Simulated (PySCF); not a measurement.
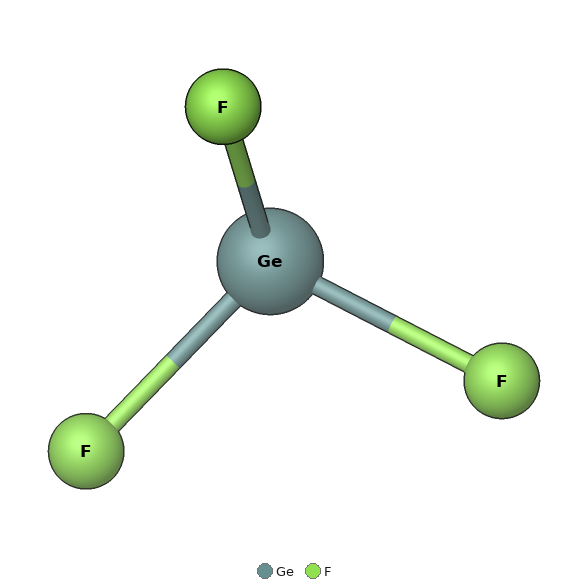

The species is neutral and a spin doublet. Computed geometry: PBE0/def2-SVP optimisation. Properties computed with UKS-based PBE0, Ge def2-SVP, F def2-SVP; non-relativistic; density fitting (PySCF 2.14.0).

Computed properties:

The species is GeF₃ (`[F][Ge]([F])[F]`).
- dipole moment: 2.16 D
- HOMO energy (Kohn–Sham orbital): −8.61 eV
- ⟨S²⟩ of the determinant: 0.752
- mean static polarisability: 22.5 bohr³

Cost: the PySCF run behind this (4 atoms in its input) took 15 s on 4 threads (processor not recorded).
